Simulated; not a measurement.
```sh
dft run in.yaml --threads 2 --pin off --events-out ev --progress --plain --max-ram 4352MiB
```

```yaml
crystal:
  periodic: [false, false, false]
  atoms:
    - {symbol: O, position_ang: [-2.125870, 0.125854, -1.369281]}
    - {symbol: S, position_ang: [-0.427128, -0.340567, 1.006677]}
    - {symbol: Si, position_ang: [1.529199, 0.119269, 1.080251]}
    - {symbol: S, position_ang: [0.716460, 0.584646, -0.699327]}
    - {symbol: H, position_ang: [-2.785647, 0.822423, -1.434329]}
    - {symbol: H, position_ang: [2.754086, 0.116298, 1.900192]}
    - {symbol: H, position_ang: [-2.437781, -0.569265, -1.956024]}
basis:
  gaussian: {orbitals: def2-TZVPP}
total_charge: 1
hamiltonian: {xc: {name: B3LYP}, dispersion: d4}
```

What structure does this define?

The species is H3OS2Si(+). Judged by distances it falls into 2 fragments: H2O, HS2Si. The point group is C2v. Coordination, clear cases only: 1 O bent.

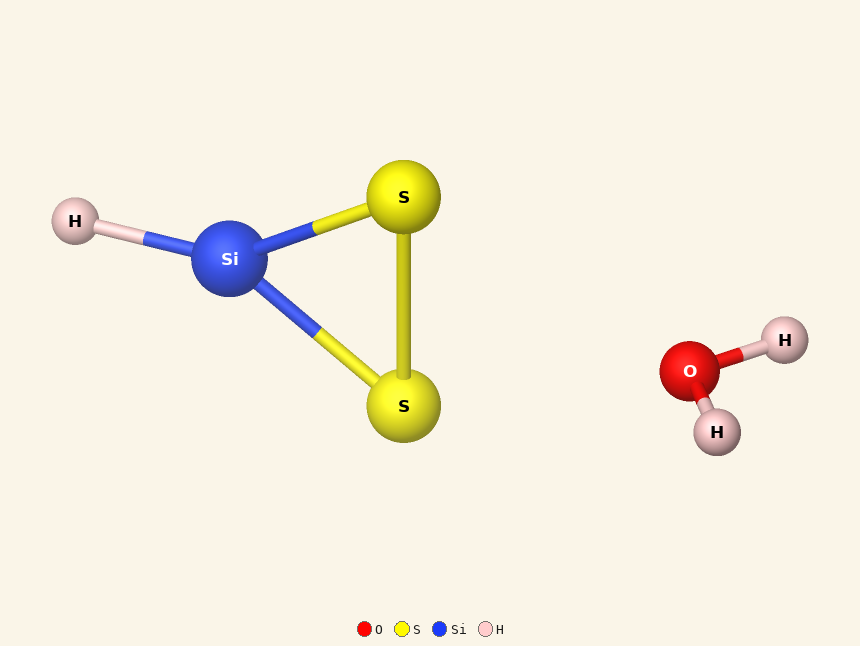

The B3LYP-D4/def2-TZVPP run behind this (7 atoms in its input) took 3.8 s of wall time on 2 threads of Intel Xeon Platinum 8175M. The host was shared, and the program was a development build.
